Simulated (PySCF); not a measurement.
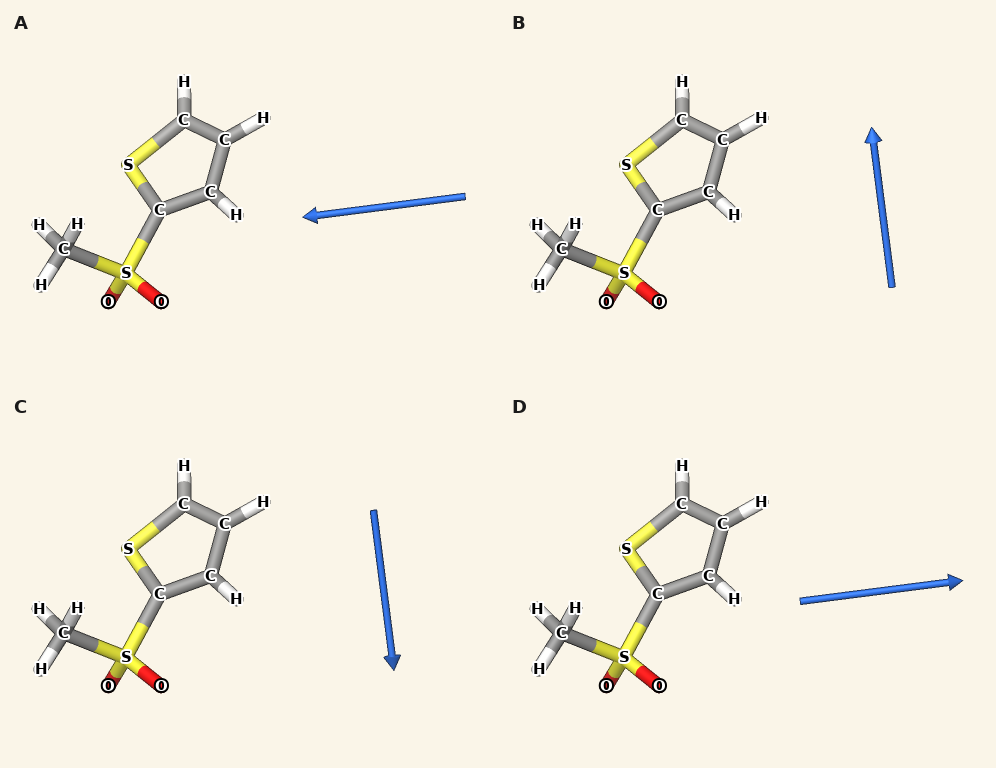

The same molecule four times, each with an arrow. The geometry was computed by an optimisation with GFN2-xTB. No frequency run is at hand to confirm it as a minimum. Properties computed with PBE0/pcSseg-1, gas phase (PySCF 2.14.0).

Which arrow points along the dipole moment, from the negative to the positive end?

B. The dipole moment is 4.94 D.

Run time: the PBE0/pcSseg-1 NMR shielding run behind this (15 atoms in its input) took 37 s of wall time on one thread (processor not recorded).
